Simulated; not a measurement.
# Calculations on CH8FNSi

### Relaxation

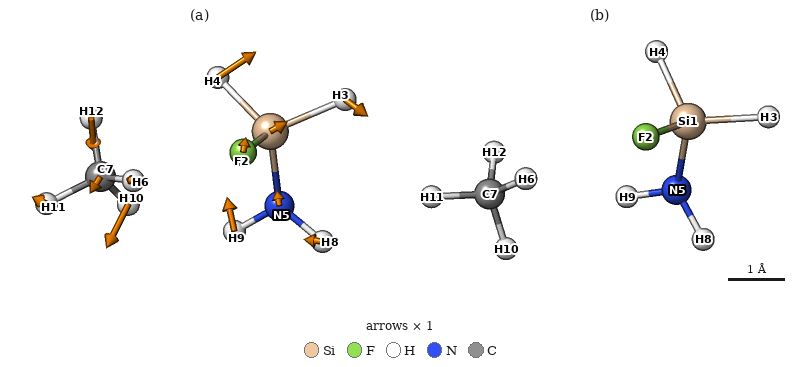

The structure of CH8FNSi before (left) and after (right) a relaxation, at one scale. The orange arrows give the displacements, at their true length.

A ball-and-stick model, seen from a free direction.

The run was meant to prepare an end point of a later path (reaction) calculation, from a guessed geometry; whether the relaxed structure still is that end point isn't judged here.

Level of theory: RKS BLYP-D4/def2-SVP.

The input:
```yaml
crystal:
  periodic: [false, false, false]
  atoms:
    - { symbol: Si, position_ang: [-1.285756, -0.474886, 0.450852] }
    - { symbol: F, position_ang: [-0.752946, -1.725114, -0.516793] }
    - { symbol: H, position_ang: [-2.553307, -1.001897, 1.033146] }
    - { symbol: H, position_ang: [-1.508458, 0.726436, -0.391955] }
    - { symbol: "N", position_ang: [-0.241198, -0.079487, 1.766175] }
    - { symbol: H, position_ang: [0.849552, -0.481484, -1.314434] }
    - { symbol: C, position_ang: [1.17063, 0.556178, -1.302753] }
    - { symbol: H, position_ang: [-0.172965, -0.716933, 2.563723] }
    - { symbol: H, position_ang: [0.624447, 0.445083, 1.618145] }
    - { symbol: H, position_ang: [1.321696, 0.906697, -0.26602] }
    - { symbol: H, position_ang: [2.132533, 0.651252, -1.844097] }
    - { symbol: H, position_ang: [0.415773, 1.194155, -1.79599] }
basis:
  gaussian: { orbitals: def2-SVP }
hamiltonian:
  xc: blyp
  dispersion: d4
relax:
  f_tol: 0.03
  max_steps: 50
```

Command:
```bash
dft run input.yaml --threads 2 --pin off --max-ram 3072MiB --backend cpu --events-out ev --progress --plain --runs-dir out
```

**Summarise the run.**

H10 moves most after the best rigid fit: 0.99 Å. Largest moves by element: H 0.99 Å, Si 0.38 Å, C 0.38 Å, N 0.30 Å, F 0.29 Å. Near-neighbour distances that change, for instance: H6–C7 1.086 → 1.105 Å, Si1–F2 1.668 → 1.655 Å, Si1–H4 1.484 → 1.493 Å. Among the angles between lasting bonds that change: F2–Si1–H4 109.0° → 106.3°, F2–Si1–H3 103.5° → 105.9°. The energy falls by 14.8 kJ/mol in 15 geometry steps. Largest force component: 0.64 eV/Å at the start, 0.014 eV/Å at the end.

### Relaxation

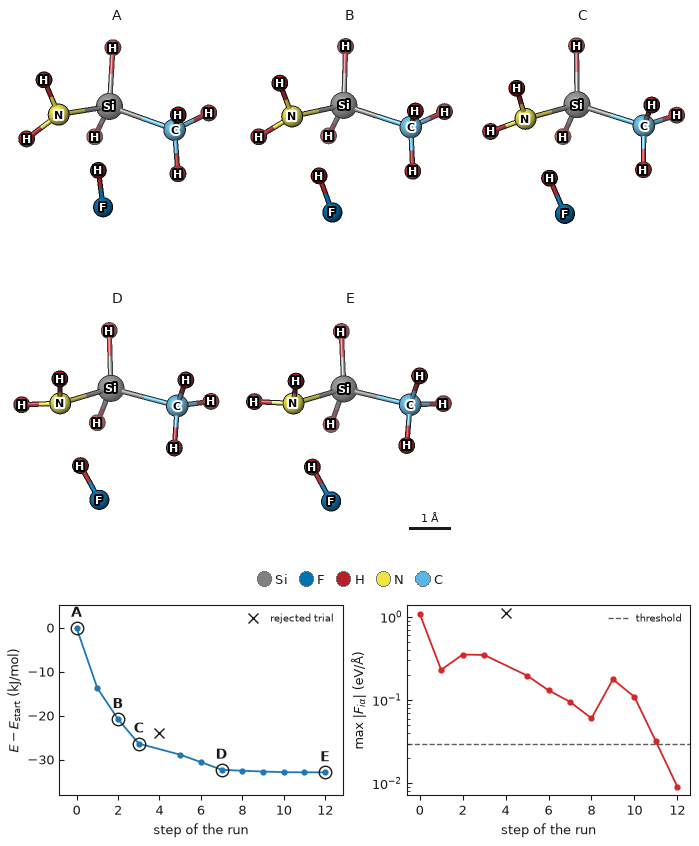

Frames of a relaxation of CH8FNSi, marked on the history of the run. The picture is a ball-and-stick view, seen at a tilt.

The run was meant to prepare an end point of a later path (reaction) calculation, from a guessed geometry; whether the relaxed structure still is that end point isn't judged here.

Method: RKS BLYP-D4/def2-SVP.

Input
```yaml
crystal:
  periodic: [false, false, false]
  atoms:
    - { symbol: Si, position_ang: [-0.82077, 0.44663, 0.105133] }
    - { symbol: F, position_ang: [0.902223, -1.954154, -0.322689] }
    - { symbol: H, position_ang: [-2.020225, -0.330856, -0.339694] }
    - { symbol: H, position_ang: [-1.256103, 1.811193, 0.564025] }
    - { symbol: "N", position_ang: [-0.04081, -0.367202, 1.492037] }
    - { symbol: H, position_ang: [0.921838, -1.19541, 0.23465] }
    - { symbol: C, position_ang: [0.456526, 0.615621, -1.256562] }
    - { symbol: H, position_ang: [-0.47432, -1.253053, 1.807175] }
    - { symbol: H, position_ang: [0.139864, 0.221928, 2.31703] }
    - { symbol: H, position_ang: [1.426023, 0.931824, -0.819251] }
    - { symbol: H, position_ang: [0.613056, -0.328492, -1.803151] }
    - { symbol: H, position_ang: [0.152699, 1.401973, -1.978704] }
basis:
  gaussian: { orbitals: def2-SVP }
hamiltonian:
  xc: blyp
  dispersion: d4
relax:
  f_tol: 0.03
  max_steps: 50
```

Run as
```bash
dft run input.yaml --threads 2 --pin off --max-ram 3072MiB --backend cpu --events-out ev --progress --plain --runs-dir out
```

### Describe the path.

Over 11 accepted moves (12 points after the start) the energy falls by 32.9 kJ/mol. Largest force component: 1.1 eV/Å at the start, 0.0091 eV/Å at the end. The line search rejected the trial step at point 4 of the run, counted from 0. H9 moves most after the best rigid fit: 0.77 Å. By element the largest moves are H 0.77 Å, F 0.32 Å, C 0.22 Å, N 0.16 Å, Si 0.05 Å. Some distances before and after: F2–H6 0.942 → 0.976 Å, Si1–N5 1.787 → 1.798 Å, N5–H8 1.035 → 1.028 Å, Si1–C7 1.875 → 1.881 Å. Among the angles between lasting bonds that change: Si1–C7–H11 112.3° → 107.0°, H3–Si1–N5 110.1° → 105.2°, H4–Si1–N5 107.6° → 112.1°. Among other motions, groups turn about Si1–N5 by about 50°, Si1–C7 by about 25°. Cost: 22 s on 2 threads of Intel(R) Xeon(R) Platinum 8488C (Sapphire Rapids), on a shared host, peak memory 0.17 GiB. From step 0 to 2: H6 moves most (0.35 Å), energy −20.8 kJ/mol. From step 2 to 3: H9 moves most (0.20 Å), energy −5.56 kJ/mol. From step 3 to 7: H9 moves most (0.34 Å), energy −5.96 kJ/mol. From step 7 to 12: H11 moves most (0.13 Å), energy −0.59 kJ/mol.

### Path

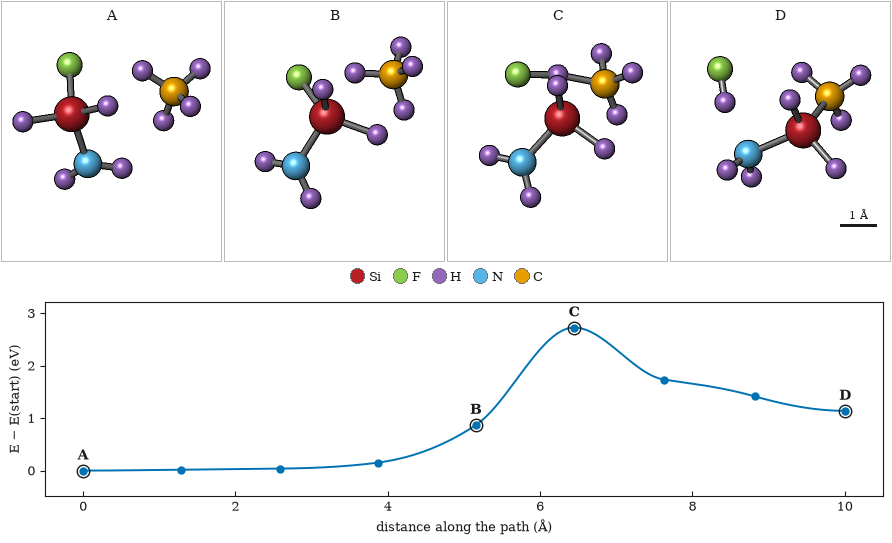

A nudged-elastic-band calculation for CH₈FNSi, made up at the start of SiNH4F and CH4. Images are numbered from 0 (start) to 8 (end). Frames A to D are images 0, 4, 5, 8. Style: ball-and-stick. Shown from a free direction.

Method: RKS BLYP-D4/def2-SVP. Run with 7 movable images; climbing image; force threshold 0.05 eV/Å; iteration limit 60; starting path through a guess of the saddle point.

> Read off the barrier and say what moves.

Forward barrier 2.73 eV, backward barrier 1.59 eV, with image 5 at the top; the reaction energy is +1.14 eV. Breaking: C–H (1.10 → 2.98 Å), F–Si (1.66 → 3.22 Å). Forming: F–H (2.43 → 0.98 Å), C–Si (3.84 → 1.88 Å). The band converged in 17 iterations, with a climbing image at the top.

Limits of the set-up: the start holds two separate molecules, 2.4 Å apart at their closest, whose relative position is a soft coordinate.

Cost: 2.9 min on 2 threads of Intel(R) Xeon(R) Platinum 8488C (Sapphire Rapids) (shared host), peak memory 0.15 GiB.
